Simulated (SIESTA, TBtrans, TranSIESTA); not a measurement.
# Transport through 5 atomic layers of AlAs(001), As-terminated, between Al(100) leads, part 4 of 4

Which level of theory is enough for the transmission of 5 atomic layers of AlAs(001), As-terminated, between Al(100) leads? The current runs along the third cell vector; the first and last atoms are layers of the leads.

SIESTA 5.4.2, TranSIESTA 5.4.2 and TBtrans 5.4.2; PBE, numerical atomic orbitals (DZP), PseudoDojo norm-conserving files converted to PSML; other levels are named step by step (the session's first sound run).

So far, conductance (G₀): step 4 (T(E) at 0 V, case PBE, DZP) 0.322; step 7 (LDA PseudoDojo norm-conserving, case functional LDA) 0.339.

## Step 9: T(E) at 0 V, case energy shift 0.02 Ry

This step: PBE, numerical atomic orbitals (DZP), PseudoDojo norm-conserving files converted to PSML; open system by non-equilibrium Green functions (TBtrans 5.4.2).

Contents of TBT.fdf:

```
TS.Voltage 0 eV
%block TBT.k
  12 0 0 0.0
  0 12 0 0.0
  0 0 1 0.0
%endblock TBT.k
%block TBT.Contour.line
  from -1.02 eV to 1.02 eV
  delta 0.04 eV
  method mid-rule
%endblock TBT.Contour.line
TBT.T.Bulk true
TBT.DOS.Gf true
TBT.T.Eig 0
TBT.Elecs.Eta 0.0001 eV
%include DEV.fdf
```

On the command line:

```sh
$ OMP_NUM_THREADS=1 mpirun -n 4 tbtrans TBT.fdf > short.tbt0.out
```

Log:

```text
[set-up: chosen lines alone; mixer, timer, moment and ruler lines and repeats of a warning are left out throughout]
                           *  WELCOME TO TBtrans  *
reinit: Reading from file TBT.fdf
reinit: System Label: DEV
tbt: Number of transport k-points = 74
tbt: Electronic temperature (reference)             =  300.0000 K
tbt: No applied bias
tbt:           >> Electrodes <<
tbt: >> Left
tbt:   Chemical shift                               =    0.000000 eV
tbt:   Electronic temperature                       =  300.000000 K
[...]
tbt:   Electronic temperature                       =  300.000000 K
tbt:   Electrode self-energy imaginary Eta          =  0.1000E-03 eV
ts:              >> TBtrans contour <<
 Left principal cell is perfect!
 Right principal cell is perfect!
Region (15): [A]-device
  [ 9 -- 23 ]
  [ 1 -- 8 ]
  [ 9 -- 14 ]
  [ 24 -- 31 ]
  [ 17 -- 23 ]
Region (3): [TRI] device region
tbt: [memory] sum of electrode and sparse: 11.968 MB
tbt: Estimated file size of DEV.TBT.nc: 6.069 MB
[...]
Currents (ensure entire Fermi function window):
Left -> Right, V [V] / I [A]:  0.00000     V /  0.00000     A
Left -> Right, V [V] / P [W]:  0.00000     V /  0.00000     W
```

The job ended after 2.4 min (4 MPI ranks of Arm Neoverse V1, shared host; peak memory 0.22 GiB).

One spin. Transmission against energy, zero at the Fermi level:

| energy (eV) | transmission |
| --- | --- |
| -1.000 | 0.231 |
| -0.880 | 0.202 |
| -0.760 | 0.225 |
| -0.640 | 0.208 |
| -0.520 | 0.219 |
| -0.400 | 0.235 |
| -0.280 | 0.264 |
| -0.160 | 0.290 |
| -0.040 | 0.307 |
| 0.000 | 0.323 |
| 0.040 | 0.359 |
| 0.160 | 0.457 |
| 0.280 | 0.522 |
| 0.400 | 0.571 |
| 0.520 | 0.619 |
| 0.640 | 0.659 |
| 0.760 | 0.684 |
| 0.880 | 0.727 |
| 1.000 | 0.775 |

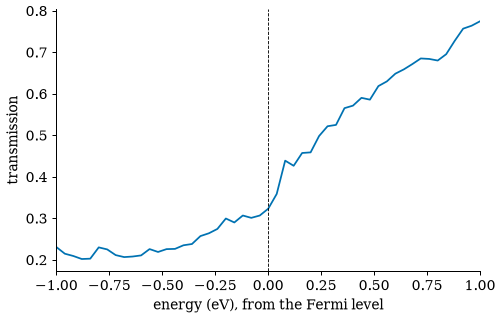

Transmission against energy.

The conductance is 0.336 G0, 4.5 % over that of the case PBE, DZP. Per area that is a resistance of 0.00627 Ω µm², or 5.62 fΩ m² once the contact resistance of the lead's 3.233 channels (thermal mean) is taken off.

## Step 10: Self-consistent junction, 0 V, case basis SZP

This step: PBE, numerical atomic orbitals (SZP), PseudoDojo norm-conserving files converted to PSML; open system by non-equilibrium Green functions (TranSIESTA 5.4.2).

Changed here: basis SZP. A smaller basis is cheaper as a rule and a larger one more complete; the conductance shows what that is worth. The electrode was run again at this level first.

Contents of DEV.fdf:

```
SystemLabel DEV
NumberOfAtoms 31
NumberOfSpecies 2
%block ChemicalSpeciesLabel
  1 13 Al
  2 33 As
%endblock ChemicalSpeciesLabel
LatticeConstant 1.0 Ang
%block LatticeVectors
  4.040000 0.000000 0.000000
  0.000000 4.040000 0.000000
  0.000000 0.000000 32.862418
%endblock LatticeVectors
AtomicCoordinatesFormat Ang
%block AtomicCoordinatesAndAtomicSpecies
  0.000000 0.000000 1.010000 1
  2.020000 2.020000 1.010000 1
  2.020000 0.000000 3.030000 1
  0.000000 2.020000 3.030000 1
  0.000000 0.000000 5.050000 1
  2.020000 2.020000 5.050000 1
  2.020000 0.000000 7.070000 1
  0.000000 2.020000 7.070000 1
  0.000000 0.000000 9.090000 1
  2.020000 2.020000 9.090000 1
  2.020000 0.000000 11.110000 1
  0.000000 2.020000 11.110000 1
  0.000000 0.000000 12.548749 2
  2.020000 0.000000 13.984979 1
  2.020000 2.020000 15.421209 2
  0.000000 2.020000 16.857439 1
  0.000000 0.000000 18.293669 2
  2.020000 0.000000 19.732418 1
  0.000000 2.020000 19.732418 1
  0.000000 0.000000 21.752418 1
  2.020000 2.020000 21.752418 1
  2.020000 0.000000 23.772418 1
  0.000000 2.020000 23.772418 1
  0.000000 0.000000 25.792418 1
  2.020000 2.020000 25.792418 1
  2.020000 0.000000 27.812418 1
  0.000000 2.020000 27.812418 1
  0.000000 0.000000 29.832418 1
  2.020000 2.020000 29.832418 1
  2.020000 0.000000 31.852418 1
  0.000000 2.020000 31.852418 1
%endblock AtomicCoordinatesAndAtomicSpecies
XC.Functional GGA
XC.Authors PBE
PAO.BasisSize SZP
PAO.EnergyShift 0.01 Ry
PAO.SplitNorm 0.15
Mesh.Cutoff 250 Ry
ElectronicTemperature 300 K
Spin non-polarized
MaxSCFIterations 200
SCF.MustConverge true
SCF.DM.Tolerance 0.002
SCF.H.Tolerance 0.03 eV
TS.SCF.DM.Tolerance 0.0001
TS.SCF.H.Tolerance 2.205e-04 Ry
SCF.Mixer.Method Pulay
SCF.Mixer.Weight 0.05
SCF.Mixer.History 10
WriteMullikenPop 1
%block kgrid.MonkhorstPack
  6 0 0 0.0
  0 6 0 0.0
  0 0 2 0.0
%endblock kgrid.MonkhorstPack
%block TS.Elecs
  Left
  Right
%endblock TS.Elecs
%block TS.Elec.Left
  HS ELEC.TSHS
  DM-init bulk
  chemical-potential Left
  semi-inf-direction -A3
  electrode-position 1
  bulk true
  Eta 0.0001 eV
  Out-of-core true
  tbt.Out-of-core false
%endblock TS.Elec.Left
%block TS.Elec.Right
  HS ELEC.TSHS
  DM-init bulk
  chemical-potential Right
  semi-inf-direction +A3
  electrode-position end -1
  bulk true
  Eta 0.0001 eV
  Out-of-core true
  tbt.Out-of-core false
%endblock TS.Elec.Right
%block TS.ChemPots
  Left
  Right
%endblock TS.ChemPots
%block TS.ChemPot.Left
  mu V/2
  contour.eq
    begin
      C-Left
      T-Left
    end
%endblock TS.ChemPot.Left
%block TS.Contour.C-Left
  part circle
  from -60.0 eV + V/2 to -10 kT + V/2
  points 40
  method g-legendre
%endblock TS.Contour.C-Left
%block TS.Contour.T-Left
  part tail
  from prev to inf
  points 10
  method g-fermi
%endblock TS.Contour.T-Left
%block TS.ChemPot.Right
  mu -V/2
  contour.eq
    begin
      C-Right
      T-Right
    end
%endblock TS.ChemPot.Right
%block TS.Contour.C-Right
  part circle
  from -60.0 eV - V/2 to -10 kT - V/2
  points 40
  method g-legendre
%endblock TS.Contour.C-Right
%block TS.Contour.T-Right
  part tail
  from prev to inf
  points 10
  method g-fermi
%endblock TS.Contour.T-Right
TS.Elecs.Neglect.Principal true
TS.Contours.Eq.Pole 2.5 eV
%block TS.Contours.nEq
  neq
%endblock TS.Contours.nEq
%block TS.Contour.nEq.neq
  part line
  from -|V|/2 - 5 kT to |V|/2 + 5 kT
  delta 0.02 eV
  method mid-rule
%endblock TS.Contour.nEq.neq
Diag.ParallelOverK true
SaveElectrostaticPotential true
DM.UseSaveDM true
SolutionMethod transiesta
TS.Voltage 0 eV
TS.SCF.dQ.Converge false
TS.Contours.nEq.Eta 0.005 eV
```

On the command line:

```sh
$ OMP_NUM_THREADS=1 mpirun -n 4 siesta DEV.fdf > szp.scf0.out
```

Log:

```text
[...]
initatomlists: Number of atoms, orbitals, and projectors:     31   294   558
siesta: k-grid: Number of k-points = 46
ts: Voltage                                         =    0.0000 Volts
Attempting to read DM, EDM from TSDE file... Failed...
Attempting to read DM from file... Failed...
InitMesh: MESH = 40 x 40 x 320 = 512000
[...]
iscf     Eharris(eV)        E_KS(eV)     FreeEng(eV)     dDmax    Ef(eV) dHmax(eV)
[...]
ts-scf:   10   -10938.606470   -10938.597887   -10938.597887  0.000241 -4.781516  0.042601
[...]
ts-scf:   12   -10938.608285   -10938.590953   -10938.590953  0.000279 -4.781516  0.003378
ts-q:    79.175    22.202     1.813    22.202     1.811  0.208E-02
ts-scf:   13   -10938.591341   -10938.591131   -10938.591131  0.000011 -4.781516  0.000710
[...]
SCF Convergence by DM+H criterion
max |DM_out - DM_in|         :     0.0000113625
max |H_out - H_in|      (eV) :     0.0007104758
     Q(TS) - Q(dev)          :     0.0020831440
SCF cycle converged after 13 iterations
Total charge                  [Q]  :    129.00208
Excess charge                [dQ]  :  2.08314E-03
siesta:         Total =  -10408.953167
siesta:         Fermi =      -4.781516
Job completed
```

Run time: 2.5 min. Hardware: 4 MPI ranks; peak memory 1.3 GiB.

The open region is not held to a fixed charge; it ends 0.0021 electron over neutrality, which is small. The largest force on an atom between the electrode layers and over 3 Å from them is 2.7 eV/Å, so this geometry lies well off its minimum at this level.

## Step 11: Transmission at zero bias, case basis SZP

This step: PBE, numerical atomic orbitals (SZP), PseudoDojo norm-conserving files converted to PSML; open system by non-equilibrium Green functions (TBtrans 5.4.2).

TBT.fdf is that of step 9.

On the command line:

```sh
$ OMP_NUM_THREADS=1 mpirun -n 4 tbtrans TBT.fdf > szp.tbt0.out
```

Log:

```text
[set-up: chosen lines alone; mixer, timer, moment and ruler lines and repeats of a warning are left out throughout]
                           *  WELCOME TO TBtrans  *
reinit: Reading from file TBT.fdf
reinit: System Label: DEV
tbt: Number of transport k-points = 74
tbt: Electronic temperature (reference)             =  300.0000 K
tbt: No applied bias
tbt:           >> Electrodes <<
tbt: >> Left
tbt:   Chemical shift                               =    0.000000 eV
tbt:   Electronic temperature                       =  300.000000 K
[...]
tbt:   Electronic temperature                       =  300.000000 K
tbt:   Electrode self-energy imaginary Eta          =  0.1000E-03 eV
ts:              >> TBtrans contour <<
 Left principal cell is perfect!
 Right principal cell is perfect!
Region (15): [A]-device
  [ 9 -- 23 ]
  [ 1 -- 8 ]
  [ 9 -- 14 ]
  [ 24 -- 31 ]
  [ 17 -- 23 ]
Region (3): [TRI] device region
tbt: [memory] sum of electrode and sparse: 13.772 MB
tbt: Estimated file size of DEV.TBT.nc: 4.283 MB
[...]
Currents (ensure entire Fermi function window):
Left -> Right, V [V] / I [A]:  0.00000     V /  0.00000     A
Left -> Right, V [V] / P [W]:  0.00000     V /  0.00000     W
```

Wall time 53 s (4 MPI ranks); peak memory 0.22 GiB.

One spin. Transmission against energy, zero at the Fermi level:

| energy (eV) | transmission |
| --- | --- |
| -1.000 | 0.214 |
| -0.920 | 0.190 |
| -0.800 | 0.197 |
| -0.720 | 0.198 |
| -0.600 | 0.190 |
| -0.520 | 0.222 |
| -0.400 | 0.206 |
| -0.320 | 0.221 |
| -0.200 | 0.261 |
| -0.120 | 0.267 |
| 0.000 | 0.294 |
| 0.120 | 0.380 |
| 0.200 | 0.422 |
| 0.320 | 0.507 |
| 0.400 | 0.509 |
| 0.480 | 0.550 |
| 0.600 | 0.605 |
| 0.720 | 0.640 |
| 0.800 | 0.630 |
| 0.880 | 0.678 |
| 1.000 | 0.733 |

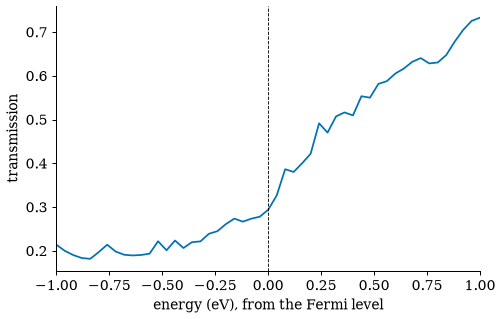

Transmission against energy.

The conductance is 0.304 G0, 5.5 % under that of the case PBE, DZP. Per area that is a resistance of 0.00693 Ω µm², or 6.27 fΩ m² once the contact resistance of the lead's 3.210 channels (thermal mean) is taken off.

## Step 12: Levels compared

This step: transmission of one junction over levels of basis, functional and code, with cost (SIESTA post-processed).

The levels are set side by side. They share one geometry, unless a row names other leads, so they differ by the settings that each row names.

Times from shared hosts. Ladder, by row:

| level | program | T at E_F, sum over listed spins | conductance (G0) | r.m.s. of T(E) from the first row | core-minutes, all zero-bias steps |
| --- | --- | --- | --- | --- | --- |
| PBE, DZP | TBtrans | 0.3094 | 0.3218 | 0 | 39.5 |
| functional LDA | TBtrans | 0.3249 | 0.3392 | 0.0235 | 34.15 |
| energy shift 0.02 Ry | TBtrans | 0.3231 | 0.3361 | 0.01406 | 25.2 |
| basis SZP | TBtrans | 0.2938 | 0.3041 | 0.02365 | 14.27 |

1e-10 stands for smaller values and for energies where a level's lead has no channel. The transmission by energy, zero at the Fermi level:

| energy (eV) | PBE, DZP | functional LDA | energy shift 0.02 Ry | basis SZP |
| --- | --- | --- | --- | --- |
| -1.0000 | 0.226 | 0.240 | 0.231 | 0.214 |
| -0.7600 | 0.226 | 0.233 | 0.225 | 0.214 |
| -0.5200 | 0.212 | 0.220 | 0.219 | 0.222 |
| -0.2400 | 0.263 | 0.281 | 0.274 | 0.245 |
| 0.0000 | 0.309 | 0.325 | 0.323 | 0.294 |
| 0.2400 | 0.476 | 0.506 | 0.498 | 0.491 |
| 0.4800 | 0.573 | 0.612 | 0.586 | 0.550 |
| 0.7600 | 0.673 | 0.713 | 0.684 | 0.628 |
| 1.0000 | 0.763 | 0.781 | 0.775 | 0.733 |

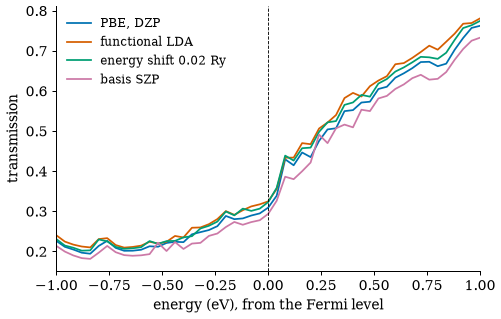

Transmission against energy.

## Step 13: Self-consistent junction, 0 V (run 2)

This step: PBE, numerical atomic orbitals (DZP), PseudoDojo norm-conserving files converted to PSML; open system by non-equilibrium Green functions (TranSIESTA 5.4.2).

Changed here: bulk no. Taking the junction's own Hamiltonian in the lead layers tests how bulk-like they are.

DEV.fdf, as its differences from that of step 10:

```diff
@@ -49,3 +49,3 @@
 XC.Authors PBE
-PAO.BasisSize SZP
+PAO.BasisSize DZP
 PAO.EnergyShift 0.01 Ry
@@ -76,3 +76,2 @@
   HS ELEC.TSHS
-  DM-init bulk
   chemical-potential Left
@@ -80,3 +79,3 @@
   electrode-position 1
-  bulk true
+  bulk false
   Eta 0.0001 eV
@@ -87,3 +86,2 @@
   HS ELEC.TSHS
-  DM-init bulk
   chemical-potential Right
@@ -91,3 +89,3 @@
   electrode-position end -1
-  bulk true
+  bulk false
   Eta 0.0001 eV
```

On the command line:

```sh
$ OMP_NUM_THREADS=1 mpirun -n 4 siesta DEV.fdf > dzp.v0.scf0.out
```

Log:

```text
[...]
initatomlists: Number of atoms, orbitals, and projectors:     31   418   558
siesta: k-grid: Number of k-points = 46
ts: Voltage                                         =    0.0000 Volts
Attempting to read DM, EDM from TSDE file... Failed...
Attempting to read DM from file... Failed...
InitMesh: MESH = 40 x 40 x 320 = 512000
[...]
iscf     Eharris(eV)        E_KS(eV)     FreeEng(eV)     dDmax    Ef(eV) dHmax(eV)
[...]
ts-scf:   23   -10432.794194   -10432.763578   -10432.763578  0.000144 -4.872514  0.005944
ts-q:    78.200    21.378     2.294    21.365     2.333 -0.104E+01
ts-scf:   24   -10432.666187   -10432.716915   -10432.716915  0.000244 -4.872514  0.030832
ts-q:    78.204    21.380     2.294    21.367     2.333 -0.103E+01
ts-scf:   25   -10432.807130   -10432.760172   -10432.760172  0.000245 -4.872514  0.002412
ts-q:    78.204    21.380     2.294    21.367     2.333 -0.103E+01
ts-scf:   26   -10432.767026   -10432.763441   -10432.763441  0.000051 -4.872514  0.001722
[...]
SCF Convergence by DM+H criterion
max |DM_out - DM_in|         :     0.0000509395
max |H_out - H_in|      (eV) :     0.0017218840
     Q(TS) - Q(dev)          :    -1.0292307907
SCF cycle converged after 26 iterations
Total charge                  [Q]  :    127.97077
Excess charge                [dQ]  : -1.02923E+00
siesta:         Total =  -10411.926359
siesta:         Fermi =      -4.872514
Job completed
```

Wall time 7 min (4 MPI ranks); peak memory 1.6 GiB.

The run finished with changed settings (bulk = false); it serves as a test.

The cycle met its tolerances with 1.0 electrons missing, so this case is not a sound solution and its transmission is not used. The charge balance is the check that shows it.

Side by side:

| quantity | this run | sound run | difference |
| --- | --- | --- | --- |
| excess charge of the open region (e) | -1.03 | 0.00329 | -1.03 |

One result that differs is the excess charge of the open region, -1.03 e against 0.00329 e.

## Step 14: T(E) at 0 V

This step: PBE, numerical atomic orbitals (DZP), PseudoDojo norm-conserving files converted to PSML; open system by non-equilibrium Green functions (TBtrans 5.4.2).

TBT.fdf is that of step 11.

On the command line:

```sh
$ OMP_NUM_THREADS=1 mpirun -n 4 tbtrans TBT.fdf > dzp.v0.tbt0.out
```

Log:

```text
[set-up: chosen lines alone; mixer, timer, moment and ruler lines and repeats of a warning are left out throughout]
                           *  WELCOME TO TBtrans  *
reinit: Reading from file TBT.fdf
reinit: System Label: DEV
tbt: Number of transport k-points = 74
tbt: Electronic temperature (reference)             =  300.0000 K
tbt: No applied bias
tbt:           >> Electrodes <<
tbt: >> Left
tbt:   Chemical shift                               =    0.000000 eV
tbt:   Electronic temperature                       =  300.000000 K
tbt:   Electrode self-energy imaginary Eta          =  0.1000E-03 eV
tbt: >> Right
tbt:   Chemical shift                               =    0.000000 eV
tbt:   Electronic temperature                       =  300.000000 K
tbt:   Electrode self-energy imaginary Eta          =  0.1000E-03 eV
ts:              >> TBtrans contour <<
 Left principal cell is perfect!
 Right principal cell is perfect!
Region (15): [A]-device
  [ 9 -- 23 ]
  [ 1 -- 8 ]
  [ 9 -- 14 ]
  [ 24 -- 31 ]
  [ 17 -- 23 ]
Region (3): [TRI] device region
tbt: [memory] sum of electrode and sparse: 24.060 MB
tbt: Estimated file size of DEV.TBT.nc: 6.069 MB
[...]
Currents (ensure entire Fermi function window):
Left -> Right, V [V] / I [A]:  0.00000     V /  0.00000     A
Left -> Right, V [V] / P [W]:  0.00000     V /  0.00000     W
```

Elapsed: 2.4 min, on 4 MPI ranks; peak memory 0.26 GiB.

The run finished with changed settings (bulk = false); it serves as a test.

The cycle met its tolerances with 1.0 electrons missing, so this case is not a sound solution and its transmission is not used. The charge balance is the check that shows it.

The two runs compared:

| quantity | this run | sound run | difference |
| --- | --- | --- | --- |
| transmission at the Fermi level | 0.25971 | 0.30940 | -0.0497 |
| conductance (G₀) | 0.26803 | 0.32181 | -0.0538 |
| conductance per area (S/m²) | 1.272e14 | 1.528e14 | -2.6e13 |

One result that differs is the conductance, 0.268 G₀ against 0.322 G₀.

## Step 15: Outcome

* conductance, PBE, DZP: 0.322 G₀
* conductance, functional LDA: 0.339 G₀
* conductance, energy shift 0.02 Ry: 0.336 G₀
* conductance, basis SZP: 0.304 G₀

The conductance is 0.322 G0 by PBE, DZP and spans 0.304 (basis SZP) to 0.339 G0 (functional LDA) over the 4 levels of the ladder counted here; side tests aren't counted. So the choice hardly matters here. In the case PBE, DZP the junction passes 10.0 % of what the lead's channels allow. Among rungs that give a conductance the cost spans 14 to 40 core-minutes on shared hosts, where costs within about 30 % count as alike and the number of cycles enters too; among the ladder's rungs the cheapest within 10 % of the conductance by PBE, DZP is basis SZP, a match at the Fermi level that need not hold over the whole curve. The geometry stands as built, unrelaxed; at zero bias the first case bears forces up to 2.5 eV/Å on atoms away from the electrode layers. The transverse mesh and the energy step were not refined, so the conductance is not shown to be converged. TranSIESTA warns that the electrodes have fewer than the 20 k-points along the current that it recommends. The barrier is strained to the lead's lattice, with one termination and registry; semilocal functionals give it too small a gap. Of the session's 18 records, 5 are not shown: repeated electrode runs and relaxations, cycles of the same form as earlier ones, some side tests of settings, or summaries that rest on unsound runs.

[Logs are printed without paths, hosts, clocks, repeated set-up lines and the standing remarks that a program may print on its own settings, such as how far it seeks lower states.]

[Hosts, paths, dates, database ids (printed as entryN), source tags and the programs' standing remarks are cut or masked in the printed files.]

[The hand estimate by Mott's formula is printed only where it lies within 25 % of the full integral.]
